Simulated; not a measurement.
## Single-point calculation, with input and output: Gd2CCl2 (part 1 of 2)

System: Gd2CCl2 (slab, 5 atoms in the cell).
Method: DFT PBE+D3(BJ), scalar-relativistic, plane waves, PAW, spin-polarised.

Figures and captions count atoms from 1; the log counts them from 0 in places.

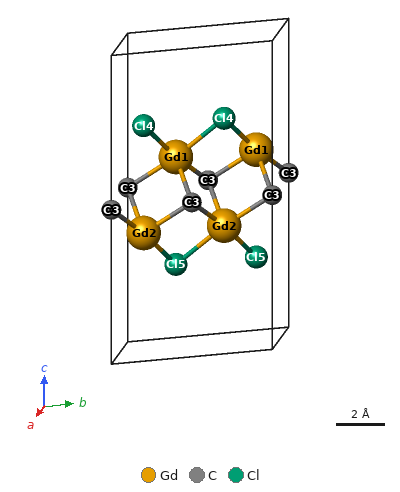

*The structure as given in the input (ball-and-stick view of the 1 × 2 repeat of the cell, with the vacuum cut short, seen slightly off an axis; atoms are numbered from 1 in the order of the input).*

Near neighbours in the crystal (not all of them lie inside the picture): Gd has 3 C at 2.52 Å and 3 Cl at 2.74 Å; C has 6 Gd at 2.52 Å; Cl has 3 Gd at 2.74 Å.

**Key numbers**

| quantity | value |
| --- | --- |
| outcome | converged |
| electrons treated | 54 |
| free energy | −21082.8156 eV |
| work function, top face | 5.35 eV |
| work function, bottom face | 5.35 eV |
| Fermi energy | −5.348 eV |
| gap on the k-point mesh | none (metallic) |
| net moment of the cell | 14.00 μB |
| integrated absolute moment | 14.35 μB |
| work function (upper face) | 5.35 eV |
| largest force (length of the vector) | 0.873 eV/Å |
| hardware | 4 threads of Arm Neoverse V2, 24 GiB of memory available, shared host |
| wall time | 7.9 s (CPU time 29 s) |
| peak memory | 0.92 GiB |

The electronic state found may not be the lowest one.

**Input**
```yaml
crystal:
  lattice:
    - [3.58408, 0.0, 0.0]
    - [-1.79204, 3.1039043292, 0.0]
    - [0.0, 0.0, 34.0]
  atoms:
    - { symbol: Gd, position: [0.3333333333, 0.6666666667, 0.5425068641], spin: 7.0 }
    - { symbol: Gd, position: [0.6666666667, 0.3333333333, 0.4574931359], spin: 7.0 }
    - { symbol: C, position: [0.0, 0.0, 0.5] }
    - { symbol: Cl, position: [0.6666666667, 0.3333333333, 0.5955464014] }
    - { symbol: Cl, position: [0.3333333333, 0.6666666667, 0.4044535986] }
  periodic: [true, true, false]
basis:
  ecutwfc: 420
kpoints:
  mp_grid: { grid: [6, 6, 1] }
hamiltonian:
  xc: pbe
  dispersion: d3bj
scf:
  occupations: { method: gaussian, width: 0.1 }
  lower_state_search: "off"
output:
  forces: true
  stress: true
  eigenvalues: true
  populations: true
magnetization:
  spin_polarized: true
```

Run as:
```bash
dft run input.yaml --threads 4 --pin off --max-ram 10240MiB --backend cpu --events-out ev --progress --plain --runs-dir out
```

**What the program printed**
```
Warning: crystal.periodic: the lattice vector that does not repeat stood 0.000° off the slab's normal, 34.000 Å along it as the deck builds it. The run solves the slab on a vector along the normal, 36.794 Å long, with every atom where it was (on the deck's vector they left 27.50 Å outside them, and the widest stretch free of ions among them is 1.80 Å). A fractional position that the run reports is one of the run's cell, which starts as this one, and not of the deck's: it goes into a deck with that cell's vectors. The slab on that cell runs as it stands in a deck that lists each atom with its symbol and moment, types crystal.periodic and leaves out crystal.checkpoint, crystal.saddle_side, crystal.structure_sha256, crystal.space_group, crystal.setting, crystal.reduce_to_primitive, crystal.supercell, crystal.defects and each atom's wyckoff. Where those keys changed the vectors of the plane, lay the indices of each lattice_plane and lattice_line anew on these rows. Along the normal they count this vector already. An outside_sphere can name other atoms there (type this run's as sites). In the order of the run's atom list the slab is: crystal.lattice: [[3.58408, 0.0, 0.0], [-1.79204, 3.1039043292, 0.0], [0.0, -0.0, 36.7943105904]]; position: [0.3333333332999999, 0.6666666666999999, 0.5013066716953937]; position: [0.6666666667, 0.3333333332999999, 0.4227492340801839]; position: [0.0, 0.0, 0.46202795288778875]; position: [0.6666666667, 0.3333333332999999, 0.5503181693770627]; position: [0.3333333332999999, 0.6666666666999999, 0.3737377363985149];
crystal.periodic: the lattice vector that does not repeat stood 0.000° off the slab's normal, 34.000 Å along it as the deck builds it. The run solves the slab on a vector along the normal, 36.794 Å long, with every atom where it was (on the deck's vector they left 27.50 Å outside them, and the widest stretch free of ions among them is 1.80 Å). A fractional position that the run reports is one of the run's cell, which starts as this one, and not of the deck's: it goes into a deck with that cell's vectors. The slab on that cell runs as it stands in a deck that lists each atom with its symbol and moment, types crystal.periodic and leaves out crystal.checkpoint, crystal.saddle_side, crystal.structure_sha256, crystal.space_group, crystal.setting, crystal.reduce_to_primitive, crystal.supercell, crystal.defects and each atom's wyckoff. Where those keys changed the vectors of the plane, lay the indices of each lattice_plane and lattice_line anew on these rows. Along the normal they count this vector already. An outside_sphere can name other atoms there (type this run's as sites). In the order of the run's atom list the slab is: crystal.lattice: [[3.58408, 0.0, 0.0], [-1.79204, 3.1039043292, 0.0], [0.0, -0.0, 36.7943105904]]; position: [0.3333333332999999, 0.6666666666999999, 0.5013066716953937]; position: [0.6666666667, 0.3333333332999999, 0.4227492340801839]; position: [0.0, 0.0, 0.46202795288778875]; position: [0.6666666667, 0.3333333332999999, 0.5503181693770627]; position: [0.3333333332999999, 0.6666666666999999, 0.3737377363985149];
Gd: projections on atomic orbitals take those of the free atom [Kr 4d10] 4f7 5s2 5p6 5d1 6s2, of charge +0.00 (hamiltonian.pseudopotentials.projection_atoms); the dataset's partial waves leave at most 2.5e-4 of an orbital's norm unspanned inside its sphere
Engine: dft, aarch64-unknown-linux-gnu
Pseudopotentials: kind: paw
Pseudopotential: Gd, paw, valence charge 18, recommended cutoff 420 eV (normal), Gd.paw
Pseudopotential: C, paw, valence charge 4, recommended cutoff 420 eV (normal), C.paw
Pseudopotential: Cl, paw, valence charge 7, recommended cutoff 420 eV (normal), Cl.paw
Functional definition: PBE
  parameter kappa = 0.804
  parameter beta = 0.06672455060314922
  exchange = pbe_x(kappa = kappa, mu = beta*pi^2/3)
  correlation = pbe_c(beta = beta)
Crystal: 5 atoms, lattice volume = 409.324 Å³
Basis set: ecut = 420 eV, 7857 PW (Γ), exchange–correlation on 48×48×500 points (8 copies of the dense FFT grid, shifted against one another)
Bands: 41, of which v1, the nominal top of the filled ones, is band 27 counted from 1 (26 counted from 0)
Symmetry: 12 space group operations
Space group: P-3m1 (ITA 164), of the structure as read, at distance tolerance 7.4e-5 Å
Magnetic group: BNS 164.85 (UNI 1315), of the structure as read, at distance tolerance 7.4e-5 Å
k-points: 7 of 36
Non-local potential: Gd, projectors of the file, l = 0: 3, l = 1: 2, l = 2: 2, l = 3: 3
Non-local potential: C, projectors of the file, l = 0: 2, l = 1: 2, l = 2: 1
Non-local potential: Cl, projectors of the file, l = 0: 2, l = 1: 2, l = 2: 2
PAW form: soft (Blöchl's): semilocal exchange-correlation on the pseudo side does not see the compensation charge
PAW one-centre angular grid: Gd, 590 points (default); XC on 64 Gauss nodes
PAW one-centre angular grid: C, 110 points (default); XC on 64 Gauss nodes
PAW one-centre angular grid: Cl, 110 points (default); XC on 64 Gauss nodes
Initial density: superposition of atomic densities (neutral atoms: chi_scale 0, normalization atom)
Starting moments: Σ|m| = 14 μB on 2 of 5 sites
Initial wavefunctions: pseudopotential atomic-orbital guess
Functional: x = pbe(κ = 0.804, μ = 0.2195149727645171), c = pbe(β = 0.06672455060314922)
SCF iter   1: F=—  HF=-21082.263848 eV  |F-HF|=—  |Δ(HF+E_count)|=         —  Δρ=1.22e-1 (↑8.92e-2 ↓1.22e-1)  dr2=2.70e1  dr2_m=3.99e1  M=14.000 μB ∫|m|=14.649 μB  β_m=1.00  ethr=3.10e-3  ⟨swp⟩=13.4  Hψ=3910  notcnv=0  defer=1
preconditioner: auto → Resta (q_TF=auto, 1.947 Å⁻¹)  ε∞=2.3  [insulator: Δε(μ)=0.136 eV  Ē_g=11.207 eV  σ=0.100 eV  W_gap=0.51  n_scr=22 (ndim 8)  ℏωp=13.0 eV  f_vac=0.729  D(μ)=1.02/eV (n_scr^D=6)  ε∞_Penn≈2.3  vacuum switching on, ρ_ref=9.1e-3 e/Å³]
spin=Collinear: Resta preconditioning applied to the charge; magnetization (m = ρ↑ − ρ↓) channel mixes plain (no charge-response kernel on spin).
SCF iter   2: F=—  HF=-21070.566336 eV  |F-HF|=—  |Δ(HF+E_count)|=    1.17e1  Δρ=1.29e-2 (↑1.29e-2 ↓8.32e-3)  dr2=8.89e-1  dr2_m=2.50e-1  M=13.999 μB ∫|m|=14.137 μB  β_m=1.00  ethr=3.10e-3  ⟨swp⟩=5.1  Hψ=1757  notcnv=0  defer=61
SCF iter   3: F=—  HF=-21076.429251 eV  |F-HF|=—  |Δ(HF+E_count)|=    5.86e0  Δρ=9.15e-3 (↑4.97e-3 ↓9.15e-3)  dr2=6.89e-1  dr2_m=7.04e-2  M=14.000 μB ∫|m|=14.237 μB  β_m=1.00  ethr=1.65e-3  ⟨swp⟩=5.0  Hψ=1684  notcnv=0  defer=48
SCF iter   4: F=—  HF=-21079.419061 eV  |F-HF|=—  |Δ(HF+E_count)|=    2.99e0  Δρ=3.76e-3 (↑3.76e-3 ↓3.15e-3)  dr2=1.32e-1  dr2_m=3.32e-3  M=14.000 μB ∫|m|=14.251 μB  β_m=1.00  ethr=1.28e-3  ⟨swp⟩=3.4  Hψ=1254  notcnv=0  defer=53
SCF iter   5: F=—  HF=-21081.197554 eV  |F-HF|=—  |Δ(HF+E_count)|=    1.78e0  Δρ=1.48e-3 (↑1.29e-3 ↓1.48e-3)  dr2=6.23e-2  dr2_m=4.11e-4  M=14.000 μB ∫|m|=14.267 μB  β_m=1.00  ethr=2.45e-4  ⟨swp⟩=3.1  Hψ=1487  notcnv=0  defer=55
SCF iter   6: F=—  HF=-21082.005685 eV  |F-HF|=—  |Δ(HF+E_count)|=   8.08e-1  Δρ=9.83e-4 (↑9.83e-4 ↓7.73e-4)  dr2=1.60e-2  dr2_m=8.67e-4  M=14.000 μB ∫|m|=14.304 μB  β_m=1.00  ethr=1.15e-4  ⟨swp⟩=3.1  Hψ=1291  notcnv=0  defer=55
SCF iter   7: F=—  HF=-21082.422479 eV  |F-HF|=—  |Δ(HF+E_count)|=   4.17e-1  Δρ=3.15e-4 (↑2.29e-4 ↓3.15e-4)  dr2=7.22e-4  dr2_m=1.23e-4  M=14.000 μB ∫|m|=14.316 μB  β_m=1.00  ethr=2.96e-5  ⟨swp⟩=2.9  Hψ=1372  notcnv=0  defer=55
SCF iter   8: F=—  HF=-21082.616537 eV  |F-HF|=—  |Δ(HF+E_count)|=   1.94e-1  Δρ=1.87e-4 (↑1.49e-4 ↓1.87e-4)  dr2=4.61e-4  dr2_m=4.04e-5  M=14.000 μB ∫|m|=14.325 μB  β_m=1.00  ethr=1.34e-6  ⟨swp⟩=3.4  Hψ=1375  notcnv=0  defer=55
SCF iter   9: F=—  HF=-21082.716166 eV  |F-HF|=—  |Δ(HF+E_count)|=   9.96e-2  Δρ=1.40e-4 (↑1.40e-4 ↓7.74e-5)  dr2=8.07e-5  dr2_m=3.47e-5  M=14.000 μB ∫|m|=14.334 μB  β_m=0.30  ethr=8.54e-7  ⟨swp⟩=2.9  Hψ=1201  notcnv=0  defer=55
Mixer restart at iter 9: flushing history
spin-set hold released at iteration 9 (site moments contracting): the magnetisation degrees of freedom join the quasi-Newton model from the next iteration; the mixer history was flushed
SCF iter  10: F=—  HF=-21082.765596 eV  |F-HF|=—  |Δ(HF+E_count)|=   4.94e-2  Δρ=1.20e-4 (↑1.20e-4 ↓1.09e-4)  dr2=4.05e-5  dr2_m=3.99e-5  M=14.000 μB ∫|m|=14.335 μB  β_m=0.65  ethr=1.49e-7  ⟨swp⟩=2.9  Hψ=1196  notcnv=0  defer=55
SCF iter  11: F=—  HF=-21082.815768 eV  |F-HF|=—  |Δ(HF+E_count)|=   5.02e-2  Δρ=2.66e-4 (↑2.66e-4 ↓1.06e-4)  dr2=8.33e-4  dr2_m=4.21e-5  M=14.000 μB ∫|m|=14.348 μB  β_m=0.61  ethr=7.50e-8  ⟨swp⟩=4.5  Hψ=1746  notcnv=0  defer=55
SCF iter  12: F=—  HF=-21082.815692 eV  |F-HF|=—  |Δ(HF+E_count)|=   7.67e-5  Δρ=1.16e-4 (↑9.49e-5 ↓1.16e-4)  dr2=3.76e-4  dr2_m=3.93e-6  M=14.000 μB ∫|m|=14.344 μB  β_m=0.54  ethr=7.50e-8  ⟨swp⟩=4.4  Hψ=1376  notcnv=0  defer=55
SCF iter  13: F=—  HF=-21082.815641 eV  |F-HF|=—  |Δ(HF+E_count)|=   5.06e-5  Δρ=4.35e-5 (↑1.34e-5 ↓4.35e-5)  dr2=1.68e-5  dr2_m=1.77e-6  M=14.000 μB ∫|m|=14.346 μB  β_m=0.63  ethr=7.50e-8  ⟨swp⟩=3.4  Hψ=1136  notcnv=0  defer=55
SCF iter  14: F=—  HF=-21082.815643 eV  |F-HF|=—  |Δ(HF+E_count)|=   1.77e-6  Δρ=3.21e-5 (↑2.75e-5 ↓3.21e-5)  dr2=1.16e-5  dr2_m=9.62e-7  M=14.000 μB ∫|m|=14.348 μB  β_m=0.53  ethr=3.12e-8  ⟨swp⟩=2.6  Hψ=1025  notcnv=0  defer=55
SCF iter  15: F=—  HF=-21082.815640 eV  |F-HF|=—  |Δ(HF+E_count)|=   2.67e-6  Δρ=1.01e-5 (↑1.01e-5 ↓8.76e-6)  dr2=1.42e-7  dr2_m=2.95e-7  M=14.000 μB ∫|m|=14.349 μB  β_m=0.67  ethr=2.15e-8  ⟨swp⟩=2.9  Hψ=972  notcnv=0  defer=55
iter 16 met the thresholds in force, and the SCF goes on: an eigenvalue changes by 1.62 meV, over its tolerance of 0.50 meV (output.eigenvalues, Limitations)
SCF iter  16: F=-21082.815641 eV  HF=-21082.815641 eV  |F-HF|=4.78e-8  |Δ(HF+E_count)|=   3.42e-7  Δρ=5.05e-6 (↑5.05e-6 ↓4.85e-6)  dr2=5.76e-8  dr2_m=8.62e-8  M=14.000 μB ∫|m|=14.349 μB  β_m=0.83  ethr=1.85e-10  ⟨swp⟩=24.6  Hψ=5146  notcnv=0
SCF iter  17: F=-21082.815641 eV  HF=-21082.815641 eV  |F-HF|=3.62e-9  |Δ(HF+E_count)|=   1.68e-7  Δρ=1.22e-6 (↑1.14e-6 ↓1.22e-6)  dr2=3.25e-9  dr2_m=4.34e-9  M=14.000 μB ∫|m|=14.350 μB  ethr=1.07e-10  ⟨swp⟩=4.5  Hψ=2486  notcnv=0
SCF 1 converged in 17 iterations: F = -21082.815641 eV  dr2 = 3.25e-9
  greatest PAW one-centre occupation: 0.999 electrons in one spin orbital (limit 2), on the Gd atom at site 1 (counted from 0), in its partial waves of l = 0
```
